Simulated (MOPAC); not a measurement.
## Geometry relaxation of C2H2F3

System: C2H2F3, multiplicity 2, SMILES F[CH]C(F)F.
Method: PM6-D3H4, unrestricted, dispersion D3H4, COSMO solvent dmso (MOPAC 23.2.5).

The geometry comes from this level: GFN2-xTB.

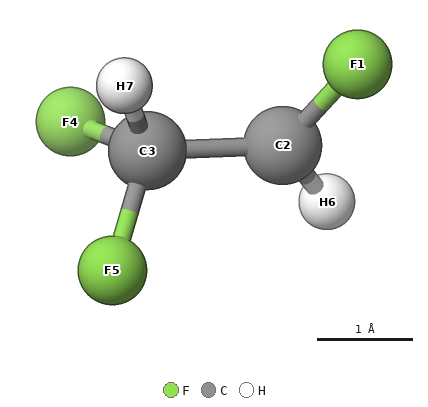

Figure 1. The input geometry (ball-and-stick view, seen at a tilt; atoms are numbered from 1 in the order of the input). Bond lengths as drawn: C–C 1.47 Å, C–F 1.33 to 1.37 Å and C–H 1.07 to 1.10 Å.

Input (run.py)
```python
from ase.calculators.mopac import MOPAC
from ase.optimize import BFGS
from ase import Atoms

atoms = Atoms(
    ['F', 'C', 'C', 'F', 'F', 'H', 'H'],
    positions=[
        [-1.595970, -1.006110, 0.225750],
        [-0.859150, 0.053240, -0.094120],
        [0.601640, -0.041120, 0.072230],
        [1.253360, 0.147780, -1.113110],
        [1.073590, 0.946670, 0.885040],
        [-1.391290, 0.910230, -0.462130],
        [0.917830, -1.010700, 0.486350],
    ],
)
mopac = MOPAC(label="job", method="PM6-D3H4", task="1SCF GRADIENTS EPS=46.8 THREADS=1 AUX(PRECISION=6) UHF DOUBLET", charge=0)
atoms.calc = mopac
opt = BFGS(atoms, trajectory="opt.traj")
done = opt.run(fmax=0.05, steps=80)
print("converged:", done)
energy = atoms.get_potential_energy()
print(f"heat of formation: {energy:.6f} eV")
print("forces (eV/A):")
for sym, f in zip(atoms.get_chemical_symbols(), atoms.get_forces()):
    print(f"{sym:2s} {f[0]:10.5f} {f[1]:10.5f} {f[2]:10.5f}")
print("dipole (e A):", atoms.get_dipole_moment().round(4))
print("heat of formation (kcal/mol): %.4f" % (mopac.get_final_heat_of_formation() / 0.0433641153))
print("final positions (A):")
for atom in atoms:
    print(f"{atom.symbol:2s} {atom.x:11.6f} {atom.y:11.6f} {atom.z:11.6f}")
```

Run as:
```bash
export ASE_MOPAC_COMMAND="mopac PREFIX.mop > /dev/null 2>&1"
python run.py
```

Output
```
Step          Energy          fmax
BFGS:    0        -5.582176        0.840068
BFGS:    1        -5.611223        0.633408
BFGS:    2        -5.638058        0.498802
BFGS:    3        -5.649045        0.219998
BFGS:    4        -5.650332        0.081033
BFGS:    5        -5.651047        0.073351
BFGS:    6        -5.651559        0.075236
BFGS:    7        -5.652393        0.082540
BFGS:    8        -5.653596        0.058774
BFGS:    9        -5.653706        0.040908
converged: True
heat of formation: -5.653706 eV
forces (eV/A):
F    -0.01869   -0.02747    0.00870
C     0.00960   -0.01257    0.00792
C    -0.03454   -0.00772    0.00472
F    -0.00029    0.01790    0.02026
F     0.00184   -0.00509   -0.02559
H     0.03733    0.01629   -0.00387
H     0.00475    0.01867   -0.01213
dipole (e A): [-0.1541 -0.1412  0.0504]
heat of formation (kcal/mol): -130.3775
final positions (A):
F    -1.592586   -0.982655    0.217859
C    -0.868584    0.066150   -0.102751
C     0.600639   -0.078747    0.086329
F     1.235189    0.172220   -1.094233
F     1.061915    0.949009    0.854446
H    -1.410345    0.921977   -0.468007
H     0.973782   -1.047963    0.506366
```

Trajectory as extended XYZ (Å, eV, eV/Å), 10 frames, from step=0 to step=9
```
7
Properties=species:S:1:pos:R:3:forces:R:3 step=0 energy=-5.58218
F    -1.5960   -1.0061    0.2258    0.5341   0.5742  -0.1579
C    -0.8591    0.0532   -0.0941   -0.8307   0.0285  -0.1221
C     0.6016   -0.0411    0.0722    0.2137  -0.5448   0.1811
F     1.2534    0.1478   -1.1131   -0.1554   0.3870   0.4188
F     1.0736    0.9467    0.8850   -0.0269   0.0273  -0.5395
H    -1.3913    0.9102   -0.4621   -0.1914   0.0340  -0.0245
H     0.9178   -1.0107    0.4864    0.4566  -0.5063   0.2441
7
Properties=species:S:1:pos:R:3:forces:R:3 step=1 energy=-5.61122
F    -1.5883   -0.9979    0.2235    0.0554  -0.0178   0.0148
C    -0.8710    0.0536   -0.0959    0.1572   0.3665  -0.1495
C     0.6047   -0.0489    0.0748   -0.2556  -0.3817   0.1373
F     1.2511    0.1533   -1.1071   -0.1004   0.3174   0.2651
F     1.0732    0.9471    0.8773   -0.0288   0.0317  -0.4171
H    -1.3940    0.9107   -0.4625   -0.2261   0.1281  -0.0632
H     0.9244   -1.0179    0.4898    0.3983  -0.4442   0.2126
7
Properties=species:S:1:pos:R:3:forces:R:3 step=2 energy=-5.63806
F    -1.5815   -0.9924    0.2222   -0.1414  -0.1539   0.0460
C    -0.8761    0.0622   -0.1005    0.4723   0.1572  -0.0314
C     0.6011   -0.0632    0.0798   -0.2484  -0.1201   0.0655
F     1.2473    0.1645   -1.0968   -0.0577   0.1426   0.0699
F     1.0723    0.9481    0.8623   -0.0461   0.0087  -0.1774
H    -1.4011    0.9140   -0.4642   -0.2172   0.2104  -0.0950
H     0.9381   -1.0332    0.4972    0.2385  -0.2449   0.1223
7
Properties=species:S:1:pos:R:3:forces:R:3 step=3 energy=-5.64905
F    -1.5786   -0.9896    0.2216   -0.1461  -0.0735   0.0146
C    -0.8735    0.0679   -0.1033    0.2195   0.0036   0.0137
C     0.5965   -0.0739    0.0840    0.0021  -0.0045   0.0192
F     1.2437    0.1737   -1.0892   -0.0316  -0.0101  -0.0765
F     1.0707    0.9487    0.8502   -0.0476   0.0215   0.0492
H    -1.4095    0.9199   -0.4670   -0.0937   0.1055  -0.0475
H     0.9507   -1.0467    0.5038    0.0974  -0.0425   0.0274
7
Properties=species:S:1:pos:R:3:forces:R:3 step=4 energy=-5.65033
F    -1.5801   -0.9898    0.2215   -0.0789   0.0142  -0.0120
C    -0.8711    0.0682   -0.1034    0.0444  -0.0258   0.0114
C     0.5967   -0.0752    0.0848    0.0570   0.0007   0.0053
F     1.2428    0.1745   -1.0895   -0.0324  -0.0253  -0.0570
F     1.0698    0.9491    0.8496   -0.0407   0.0118   0.0560
H    -1.4117    0.9220   -0.4679   -0.0296   0.0307  -0.0146
H     0.9535   -1.0488    0.5049    0.0800  -0.0064   0.0109
7
Properties=species:S:1:pos:R:3:forces:R:3 step=5 energy=-5.65105
F    -1.5822   -0.9894    0.2212   -0.0308   0.0587  -0.0242
C    -0.8694    0.0678   -0.1032   -0.0492  -0.0181   0.0014
C     0.5980   -0.0758    0.0852    0.0453  -0.0066   0.0004
F     1.2417    0.1743   -1.0908   -0.0293  -0.0219  -0.0244
F     1.0686    0.9495    0.8505   -0.0304  -0.0009   0.0352
H    -1.4131    0.9234   -0.4686    0.0230  -0.0282   0.0117
H     0.9564   -1.0498    0.5056    0.0714   0.0170   0.0000
7
Properties=species:S:1:pos:R:3:forces:R:3 step=6 energy=-5.65156
F    -1.5844   -0.9883    0.2206   -0.0100   0.0626  -0.0239
C    -0.8687    0.0674   -0.1031   -0.0648  -0.0084  -0.0025
C     0.5994   -0.0764    0.0855    0.0087  -0.0091  -0.0019
F     1.2404    0.1738   -1.0920   -0.0241  -0.0136   0.0032
F     1.0672    0.9498    0.8517   -0.0213  -0.0123   0.0105
H    -1.4137    0.9238   -0.4688    0.0508  -0.0508   0.0223
H     0.9598   -1.0502    0.5061    0.0606   0.0316  -0.0077
7
Properties=species:S:1:pos:R:3:forces:R:3 step=7 energy=-5.65239
F    -1.5876   -0.9862    0.2196   -0.0034   0.0366  -0.0137
C    -0.8683    0.0669   -0.1030   -0.0422  -0.0002  -0.0021
C     0.6008   -0.0772    0.0859   -0.0350  -0.0087  -0.0033
F     1.2384    0.1731   -1.0935   -0.0150   0.0000   0.0281
F     1.0651    0.9498    0.8533   -0.0095  -0.0201  -0.0167
H    -1.4135    0.9236   -0.4688    0.0648  -0.0462   0.0217
H     0.9651   -1.0500    0.5065    0.0404   0.0387  -0.0140
7
Properties=species:S:1:pos:R:3:forces:R:3 step=8 energy=-5.65360
F    -1.5904   -0.9841    0.2186   -0.0105  -0.0005  -0.0008
C    -0.8684    0.0666   -0.1029   -0.0091  -0.0016   0.0026
C     0.6011   -0.0779    0.0861   -0.0483  -0.0152   0.0016
F     1.2366    0.1724   -1.0942   -0.0061   0.0127   0.0306
F     1.0633    0.9495    0.8542   -0.0015  -0.0146  -0.0283
H    -1.4122    0.9227   -0.4684    0.0556  -0.0163   0.0097
H     0.9700   -1.0492    0.5066    0.0198   0.0355  -0.0154
7
Properties=species:S:1:pos:R:3:forces:R:3 step=9 energy=-5.65371
F    -1.5926   -0.9827    0.2179   -0.0187  -0.0275   0.0087
C    -0.8686    0.0662   -0.1028    0.0096  -0.0126   0.0079
C     0.6006   -0.0787    0.0863   -0.0345  -0.0077   0.0047
F     1.2352    0.1722   -1.0942   -0.0003   0.0179   0.0203
F     1.0619    0.9490    0.8544    0.0018  -0.0051  -0.0256
H    -1.4103    0.9220   -0.4680    0.0373   0.0163  -0.0039
H     0.9738   -1.0480    0.5064    0.0047   0.0187  -0.0121
```

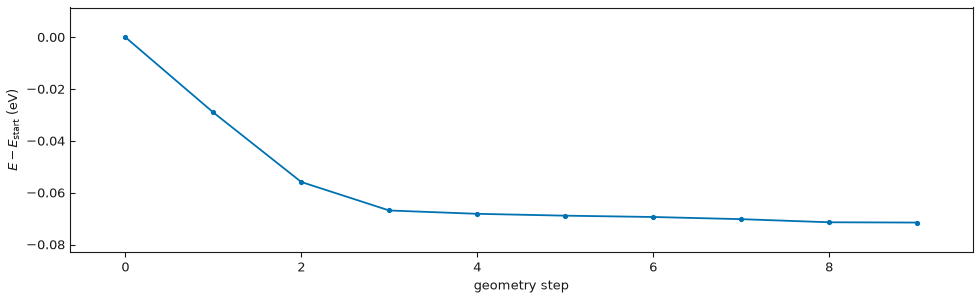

Figure 2. Progress of the relaxation, step by step (steps are counted from 0).

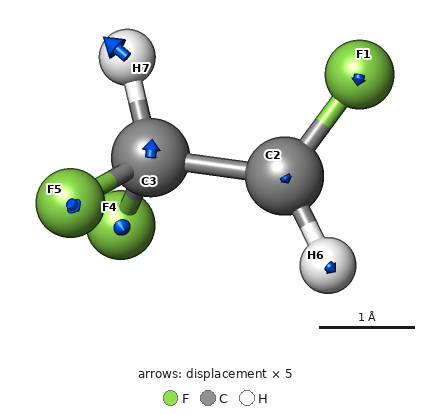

Figure 3. The starting structure with the displacements as blue arrows, magnified 5 times (ball-and-stick view, seen at a tilt). The two geometries are laid on each other by the best rigid fit. After 9 geometry steps the energy has fallen by 0.072 eV. Largest force component: 0.83 eV/Å at the start, 0.037 eV/Å at the end. The largest move after the best rigid fit is that of H7, 0.070 Å. Largest moves by element: H 0.070 Å, C 0.040 Å, F 0.035 Å. Distances before and after: C3–H7 1.101 → 1.120 Å, F1–C2 1.329 → 1.314 Å, C2–C3 1.473 → 1.488 Å. Among the angles that change: C2–C3–H7 112.6° → 117.4°, F4–C3–F5 104.6° → 101.0°, C3–C2–H6 125.5° → 128.1°. (Atoms are counted from 1 in the order of the input.)

Results in brief

```csv
quantity,value
outcome,converged
total energy,−61.915387 hartree
dispersion energy,−0.000632 hartree
heat of formation,−130.38 kcal/mol
basis functions,22
largest force,0.041 eV/Å
⟨S²⟩,0.753
dipole moment,1.03 D
hardware,"1 thread of Intel Xeon (Granite Rapids), 96 GiB of memory available, shared host"
wall time,0.93 s
peak memory,0.12 GiB
```

MOPAC's energies along a path are heats of formation.
